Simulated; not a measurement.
## Si_Ga (0) in a 54-atom cell of GaN (F-43m)

Wanted: the geometry of Si_Ga at charge 0 in GaN (F-43m), and the states that it brings. We take a cell of 54 host atoms with 1 Ga taken out and 1 Si put in.

Method: plane-wave PAW DFT, r2SCAN and HSE06; relaxation and single points of a defect supercell.

### Step 1. Starting point

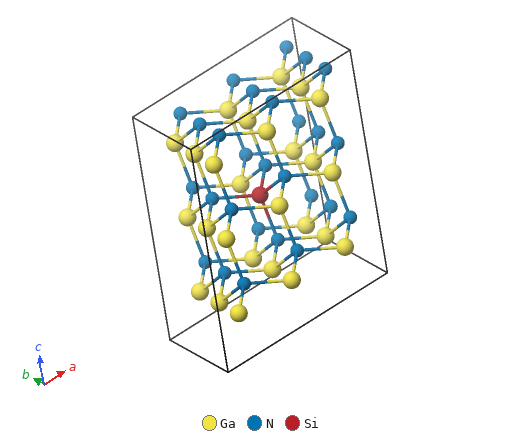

The cell as given, slightly off an axis (gallium yellow, nitrogen blue, silicon red).

The cell holds 54 atoms: 26 Ga, 27 N and 1 Si. Its edges and angles: a = 9.542 Å, b = 9.542 Å, c = 9.542 Å, α = 60.0°, β = 60.0°, γ = 60.0°. It derives from GaN (space group F-43m). Nearest the centre at fractional (0.333, 0.667, 0.667): Si35 at 0.00 Å, N36 at 1.95 Å, N34 at 1.95 Å, N30 at 1.95 Å, N18 at 1.95 Å, Ga5 at 3.18 Å, Ga13 at 3.18 Å, Ga17 at 3.18 Å.

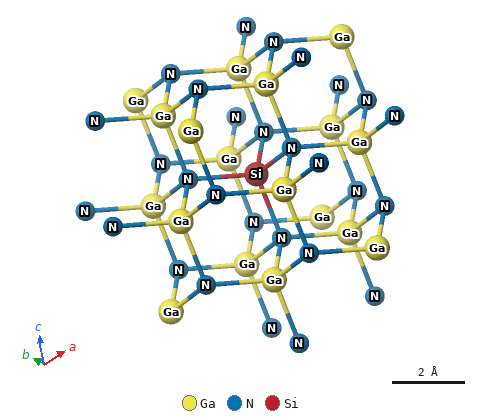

The atoms within 5 Å of the centre.

As a file:

```xyz
54
Lattice="0.0000 6.7473 6.7473 6.7473 0.0000 6.7473 6.7473 6.7473 0.0000" Properties=species:S:1:pos:R:3 pbc="T T T"
Ga    0.0000    0.0000    0.0000
N     1.1245    1.1245    1.1245
Ga    2.2491    2.2491    0.0000
N     3.3736    3.3736    1.1245
Ga    4.4982    4.4982    0.0000
N     5.6227    5.6227    1.1245
Ga    2.2491    0.0000    2.2491
N     3.3736    1.1245    3.3736
Ga    4.4981    2.2491    2.2491
N     5.6228    3.3736    3.3736
Ga    6.7473    4.4982    2.2491
N     7.8719    5.6227    3.3736
Ga    4.4982    0.0000    4.4982
N     5.6227    1.1245    5.6227
Ga    6.7473    2.2491    4.4982
N     7.8719    3.3736    5.6227
Ga    8.9964    4.4982    4.4982
N    10.1209    5.6227    5.6227
Ga    0.0000    2.2491    2.2491
N     1.1245    3.3736    3.3736
Ga    2.2491    4.4981    2.2491
N     3.3736    5.6228    3.3736
Ga    4.4982    6.7473    2.2491
N     5.6227    7.8719    3.3736
Ga    2.2491    2.2491    4.4981
N     3.3736    3.3736    5.6228
Ga    4.4981    4.4981    4.4981
N     5.6228    5.6228    5.6228
Ga    6.7473    6.7473    4.4981
N     7.8719    7.8719    5.6228
Ga    4.4982    2.2491    6.7473
N     5.6227    3.3736    7.8719
Ga    6.7473    4.4981    6.7473
N     7.8719    5.6228    7.8719
Si    8.9964    6.7473    6.7473
N    10.1209    7.8719    7.8719
Ga    0.0000    4.4982    4.4982
N     1.1245    5.6227    5.6227
Ga    2.2491    6.7473    4.4982
N     3.3736    7.8719    5.6227
Ga    4.4982    8.9964    4.4982
N     5.6227   10.1209    5.6227
Ga    2.2491    4.4982    6.7473
N     3.3736    5.6227    7.8719
Ga    4.4981    6.7473    6.7473
N     5.6228    7.8719    7.8719
Ga    6.7473    8.9964    6.7473
N     7.8719   10.1209    7.8719
Ga    4.4982    4.4982    8.9964
N     5.6227    5.6227   10.1209
Ga    6.7473    6.7473    8.9964
N     7.8719    7.8719   10.1209
Ga    8.9964    8.9964    8.9964
N    10.1209   10.1209   10.1209
```

Known beforehand: the electronic dielectric constant, 6.00, and the static one, 10.56, computed on the host (DFPT, PBEsol).

The cell's shortest repeat is 9.5 Å.

Spin is on, and the cell's moment is fixed at 1 μB.

### Step 2. Relaxing the atoms, r2SCAN

Random displacements of about 0.05 Å break the site symmetry at the start, so that the relaxation can reach a distorted minimum if there is one. Forces are taken on a 2×2×2 shifted mesh. The electron count is odd, so at least one spin is unpaired; this run locks the moment at 1 μB.

q0_M1.relax/input.yaml reads:

```yaml
crystal:
  lattice:
    - [0.0, 2.24909695, 2.24909695]
    - [2.24909695, 0.0, 2.24909695]
    - [2.24909695, 2.24909695, 0.0]
  atoms:
    - { symbol: Ga, position: [0.0, 0.0, 0.0] }
    - { symbol: "N", position: [0.25, 0.25, 0.25] }
  supercell: [3, 3, 3]
  defects: [{ substitution: { at: 34, symbol: Si } }]
basis:
  ecutwfc: 500
  xc_grid: 2
hamiltonian:
  xc: r2scan
  pseudopotentials: { kind: paw, paw: { folder: soft_1 } }
kpoints:
  mp_grid: { grid: [2, 2, 2], shift: [0.5, 0.5, 0.5] }
magnetization:
  spin_polarized: true
  initial_magnetization: 1
  spin_locking: { lock_magnetization: hard }
scf:
  occupations: { method: fixed }
  max_iter: 60
output:
  forces: true
  charged_corrections:
    epsilon: 6.0
    static_epsilon: 10.56
    defect_position: [0.333333, 0.666667, 0.666667]
relax:
  f_tol: 0.02
  max_steps: 60
  random_displacement: { amplitude: 0.05, seed: 5162 }
checkpoint:
  write: "../q0_M1.relax.run"
  compress: false
  write_wavefunctions: true
  write_every: 100000
```

The run is started by

```
$ dft run input.yaml --threads 32 --pin off --max-ram 84787MiB --backend cuda --events-out ev --progress --plain --runs-dir out --max-vram 78GiB
```

Numbers of over 12 decimals in the logs are rounded to 6 here.

The program printed:

```text
[... repeated set-up lines and file paths are left out, and long positions are rounded to six places ...]
Warning: This run holds its total moment fixed (magnetization.spin_locking.lock_magnetization: hard) and mixes its density by anderson or broyden (scf.mixing.algorithm, typed or taken by auto). [...]
Engine: dft, aarch64-unknown-linux-gnu
Pseudopotentials: kind: paw
Pseudopotential: Ga, paw, valence charge 13, recommended cutoff 500 eV (meta_gga), soft_1/Ga.paw
Pseudopotential: N, paw, valence charge 5, recommended cutoff 500 eV (meta_gga), soft_1/N.paw
Pseudopotential: Si, paw, valence charge 4, recommended cutoff 500 eV (meta_gga), soft_1/Si.paw
Functional definition: r2SCAN
  parameter k0 = 0.174
  parameter k1 = 0.065
  parameter a1 = 4.9479
  exchange = r2scan_x(k0 = k0, k1 = k1, a1 = a1)
  correlation = r2scan_c
[...]
Crystal: 54 atoms, lattice volume = 614.353 Å³
Basis set: ecut = 500 eV, 15593 PW (Γ), exchange–correlation on 144×144×144 points (8 copies of the dense FFT grid, shifted against one another)
Bands: 293, of which v1, the nominal top of the filled ones, is band 239 counted from 1 (238 counted from 0)
Symmetry: 1 space group operations
k-points: 4 of 8 (time reversal used)
Non-local potential: Ga, projectors of the file, l = 0: 2, l = 1: 2, l = 2: 3, l = 3: 1
Non-local potential: N, projectors of the file, l = 0: 2, l = 1: 2, l = 2: 1
Non-local potential: Si, projectors of the file, l = 0: 2, l = 1: 2, l = 2: 1
PAW form: soft (Blöchl's): semilocal exchange-correlation on the pseudo side does not see the compensation charge
PAW frozen core: Ga, regenerated for the run's functional (the file was generated under x = pbe(κ = 0.804, μ = 0.219515), c = pbe(β = 0.066725))
PAW frozen core: N, regenerated for the run's functional (the file was generated under x = pbe(κ = 0.804, μ = 0.219515), c = pbe(β = 0.066725))
PAW frozen core: Si, regenerated for the run's functional (the file was generated under x = pbe(κ = 0.804, μ = 0.219515), c = pbe(β = 0.066725))
PAW one-centre angular grid: Ga, 590 points (default); XC on 160 Gauss nodes
PAW one-centre angular grid: N, 302 points (default); XC on 160 Gauss nodes
PAW one-centre angular grid: Si, 302 points (default); XC on 160 Gauss nodes
Initial density: superposition of atomic densities (chi_scale 0.1, normalization cell, long waves kept (reshape's long-wave potential 0.11 eV rms))
Starting moments: Σ|m| = 1 μB on 54 of 54 sites
Initial wavefunctions: pseudopotential atomic-orbital guess
[...]
Functional: x = r2scan, c = r2scan; τ floored in thin density (d = 2e-4 eV/Å³)
SCF iter   1: F=—  HF=-109622.266653 eV  |Δ(HF+E_count)|=         —  Δρ=5.91e-2 (↑5.69e-2 ↓5.91e-2)  dr2=7.09e1  dr2_τ=1.95e0  dr2_m=2.48e-2  M=1.000 μB ∫|m|=1.036 μB  Hψ=6308
preconditioner: auto → Resta (q_TF=auto, 2.616 Å⁻¹)  ε∞=4.4  [insulator: Δε(μ)=0.592 eV  Ē_g=17.829 eV  n_scr=168 (ndim 8)  ℏωp=32.7 eV  f_vac=0.000  ε∞_Penn≈4.4]
spin=Collinear: Resta preconditioning applied to the charge; magnetization (m = ρ↑ − ρ↓) channel mixes plain (no charge-response kernel on spin).
SCF iter   2: F=—  HF=-109610.391226 eV  |Δ(HF+E_count)|=    1.19e1  Δρ=3.69e-2 (↑3.69e-2 ↓3.63e-2)  dr2=2.52e1  dr2_τ=1.01e-1  dr2_m=1.05e-3  M=1.000 μB ∫|m|=1.069 μB  Hψ=4280  κ⁻¹=1.0e0(r=1)
[...]
SCF iter  12: F=-109607.970287 eV  HF=-109607.970283 eV  |Δ(HF+E_count)|=   1.57e-5  Δρ=1.53e-5 (↑1.53e-5 ↓1.45e-5)  dr2=2.42e-6  dr2_τ=1.98e-8  dr2_m=8.76e-9  M=1.000 μB ∫|m|=1.076 μB  Hψ=6060
SCF 1 converged in 12 iterations: F = -109607.970287 eV  dr2 = 2.42e-6
  greatest PAW one-centre occupation: 0.994 electrons in one spin orbital (limit 2), on the Ga atom at site 32 (counted from 0), in its partial waves of l = 2
relax step   1: F+E_penalty+E_count = -109607.97028671 eV  Δ(F+E_penalty+E_count) = +0.000e0 eV  max|allowed force component| = 2.477e0 eV/Å  Δτ_max = 0.0000 Å  (12 SCF iters, dr2 threshold 1.00e-5 eV, accepted)
[... the SCF cycles and remarks between the steps are left out from here to the last step ...]
relax step   2: F+E_penalty+E_count = -109609.53803192 eV  Δ(F+E_penalty+E_count) = -1.568e0 eV  max|allowed force component| = 1.692e0 eV/Å  Δτ_max = 0.0922 Å  (8 SCF iters, dr2 threshold 1.00e-4 eV, accepted)
relax step   3: F+E_penalty+E_count = -109610.29967511 eV  Δ(F+E_penalty+E_count) = -7.616e-1 eV  max|allowed force component| = 5.077e-1 eV/Å  Δτ_max = 0.0803 Å  (7 SCF iters, dr2 threshold 1.00e-4 eV, accepted)
relax step   4: F+E_penalty+E_count = -109610.36569674 eV  Δ(F+E_penalty+E_count) = -6.602e-2 eV  max|allowed force component| = 2.670e-2 eV/Å  Δτ_max = 0.0372 Å  (7 SCF iters, dr2 threshold 2.32e-5 eV, accepted)
relax step   5: F+E_penalty+E_count = -109610.36569717 eV  Δ(F+E_penalty+E_count) = -4.305e-7 eV  max|allowed force component| = 2.672e-2 eV/Å  Δτ_max = 0.0000 Å  (4 SCF iters, accepted)
[...]
SCF 6 converged in 7 iterations: F = -109610.365837 eV  dr2 = 4.75e-9
[...]
relax step   6: F+E_penalty+E_count = -109610.36583726 eV  Δ(F+E_penalty+E_count) = -1.401e-4 eV  max|allowed force component| = 3.439e-3 eV/Å  Δτ_max = 0.0016 Å  (7 SCF iters, accepted)
[...]
NSCF: frozen V_eff on 4 k-points
the band table was solved once a step of the walk had ended and its energy, with any forces and stress, was formed, with the checks that follow a solve (10529 applications of the Hamiltonian). They found nothing against the state; [...]
[...]
iter 1 solved again at ethr=1.14e-12 eV; its pass at ethr=3.10e-3 eV (dr2=5.43e-9 eV) is discarded
SCF iter   1: F=—  HF=-109610.365837 eV  |Δ(HF+E_count)|=         —  Δρ=5.36e-7 (↑5.36e-7 ↓4.49e-7)  dr2=4.74e-9  dr2_τ=2.18e-11  dr2_m=1.28e-10  M=1.000 μB ∫|m|=1.087 μB  Hψ=8412
[...]
SCF iter   2: F=-109610.365837 eV  HF=-109610.365837 eV  |Δ(HF+E_count)|=   2.12e-9  Δρ=3.54e-7 (↑3.44e-7 ↓3.54e-7)  dr2=2.67e-9  dr2_τ=1.13e-11  dr2_m=5.30e-12  M=1.000 μB ∫|m|=1.087 μB  Hψ=4284
SCF 7 converged in 2 iterations: F = -109610.365837 eV  dr2 = 2.67e-9
[...]
NSCF: frozen V_eff on 4 k-points
the band table was solved once a step of the walk had ended and its energy, with any forces and stress, was formed, with the checks that follow a solve (7790 applications of the Hamiltonian). They found nothing against the state; [...]
SCF converged after 2 iterations
Stability not checked: this state was not tested for a lower state beside it, because the mixer in use, unlike msr1, does not test its closes by its own steps (another_mixer; see scf.mixing.algorithm and scf.lower_state_search)
Magnetization: 1.0000 μB (239.0000 up, 238.0000 down)
Absolute magnetization: 1.0411 μB (∫|ρ↑−ρ↓|, with the PAW one-centre terms)
Spin contamination: 0.0003 ħ² per cell (⟨S²⟩ above its minimum at these occupations)
Per-site moments (μB) at R_I (Å): [(0.0017566, 0.801754), (0.016823, 0.801500), (0.00170427, 0.801797), [... 6 left out ...]
Free energy (F): -109610.365837 eV
Harris-Foulkes:  -109610.365837 eV  (|F-HF|=1.59e-9)
Internal energy: -109610.365837 eV  (E = F + TS)
E sigma→0 (E₀):  -109610.365837 eV
Fermi energy:    12.637835 (↑ 13.103197, ↓ 9.287094) eV
--- Per-component energies (eV) ---
  E_band       = -400.753506
  E_kinetic    = 6426.976362
  E_local      = -37525.914355  (includes V_loc(G=0)·N_el)
  E_nonlocal   = -1326.639713
  E_hartree    = 23682.446974
  E_xc         = -3125.837395
  E_vxc        = -3778.404971  (∫ρ·V_xc dr)
  E_paw        = -56319.143301  (= ΣΔE_a)
  E_vpaw       = -11767.689870  (= ΣTr[D̂ρ^β])
  E_aug_tail   = 0.000496  (compensation charges beyond the density's cutoff)
  E_vtau       = 206.025878  (kinetic-family band-sum trace: ∫τ·v_τ [+ j·A + Jᵃ·Aᵃ] dr)
  E_ewald      = -41404.400523
  E_core_change = -17.854382  (= ΣΔE_core)
  E_smearing   = -0.000000  (= −TS)
  E_closure    = -0.000000  (closes the sum)
  Σ components = -109610.365837   (vs F -109610.365837, Δ=0.00e0)
--- Forces (eV/Å), atoms counted from 1 ---
  atom   1  Ga    -0.00160177    -0.00005067     0.00013870
  atom   2  N     -0.00121106     0.00034231     0.00064735
  [... 2 atoms left out ...]
  atom   5  Ga    -0.00165006     0.00245231    -0.00160846
  [... 1 atom left out ...]
  [... 48 more lines of this table ...]
  max |Σ_I F_I| component: 3.01e-3 eV/Å
--- Band table (eV; the first three rows and the last of 8) ---
  k-point 0 ↑: bands = ["-7.6033", "-7.0470", "-6.7601", "-6.6256", "-6.6255", "-6.5566", "-6.5148", "-6.5147", "-6.4837", "-6.4836", [... rest cut ...]
  k-point 1 ↑: bands = ["-7.5319", "-7.0301", "-6.8693", "-6.7427", "-6.7019", "-6.5793", "-6.5064", "-6.4560", "-6.4283", "-6.4111", [... rest cut ...]
--- Relaxed structure (6 steps of the walk, 6 accepted, 0 SCFs on fresh bases) ---
  F+E_penalty+E_count = -109610.36583726 eV   max|allowed force component| = 3.439e-3 eV/Å
  atoms:
    - { symbol: Ga, position: [-0.000249, 0.000626, 0.000510] }
    - { symbol: N, position: [0.083287, 0.083625, 0.083512] }
    [... 2 atoms left out ...]
    - { symbol: Ga, position: [0.001810, 0.000927, 0.665552] }
    [... 1 atom left out ...]
  [... 48 more lines of this table ...]
```

Wall time 14 s (1 × NVIDIA GB200 with 32 threads of Arm Neoverse V2, shared host); peak memory 3.5 GiB.

Step by step:

| step | energy less that of the first step (eV) | largest force component (eV/Å) |
| --- | --- | --- |
| 1 | 0.0000 | 2.4773 |
| 2 | -1.5677 | 1.6922 |
| 3 | -2.3294 | 0.5077 |
| 4 | -2.3954 | 0.0267 |
| 5 | -2.3954 | 0.0267 |
| 6 | -2.3956 | 0.0034 |

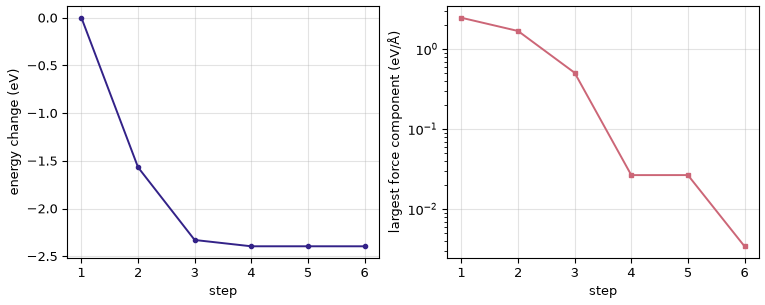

Energy and largest force along the relaxation.

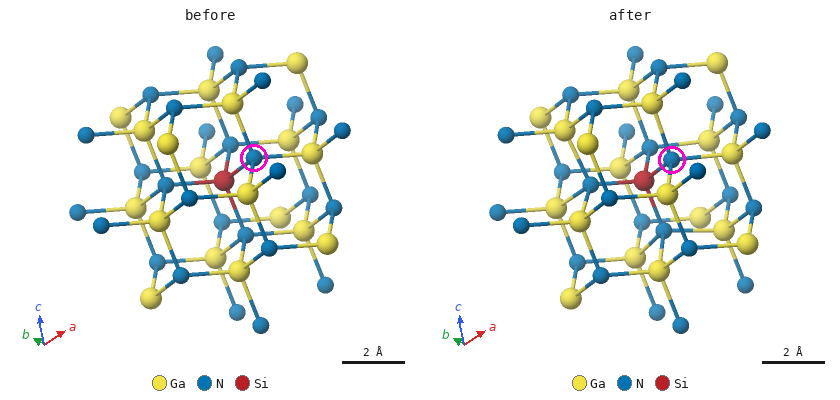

Before and after: the atoms that start within 5 Å of the centre. N30, which moves most, is ringed if it is among them.

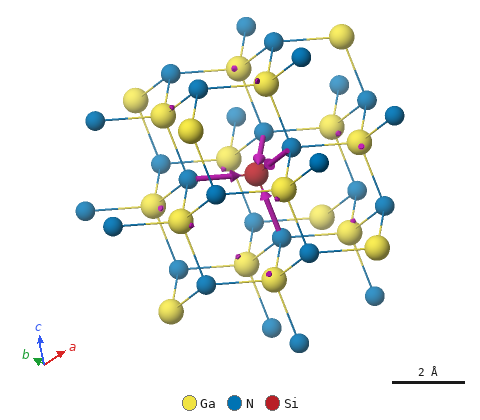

Displacements in the relaxation from the typed sites near the centre, exaggerated, the mean shift taken out; the longest in the cell stands for 0.16 Å.

The atoms that moved most (Å, from the sites as typed, ahead of the random displacement, the mean shift of all atoms taken out):

```
atom      dx      dy      dz  length
 N30   0.093  -0.093   0.093   0.161
 N34   0.093   0.093  -0.093   0.161
 N18  -0.093   0.093   0.093   0.161
 N36  -0.093  -0.093  -0.093   0.161
Ga53  -0.016  -0.003  -0.003   0.017
Ga31  -0.003  -0.003  -0.016   0.017
Ga23  -0.003  -0.016  -0.003   0.017
Ga25   0.016  -0.003   0.003   0.017
```

The largest force component ends at 0.0034 eV/Å, within the tolerance of 0.02 eV/Å. The energy fell by 2.40 eV, counted from the randomly displaced start.

Neighbours of Si35 at the end:

```
atom  distance (Å)
 N34         1.786
 N30         1.786
 N18         1.786
 N36         1.787
Ga29         3.176
Ga17         3.176
Ga33         3.176
Ga21         3.176
 Ga5         3.176
Ga13         3.176
Ga47         3.177
Ga51         3.177
Ga25         3.177
Ga23         3.177
Ga31         3.177
Ga53         3.177
```

(Continued in part 2 of 2.)

[Logs are printed without paths, hosts, clocks, repeated set-up lines and the standing remarks that a program may print on its own settings, such as how far it seeks lower states.]

[Hosts, paths, dates, database ids (printed as entryN), source tags and the programs' standing remarks are cut or masked in the printed files.]

[A defect's name tells the site on which it was built; relaxed atoms can leave that site.]

[For some hosts the program warned that the k-mesh of the response run may be too coarse for force constants and the static dielectric constant; such warnings are not shown here.]
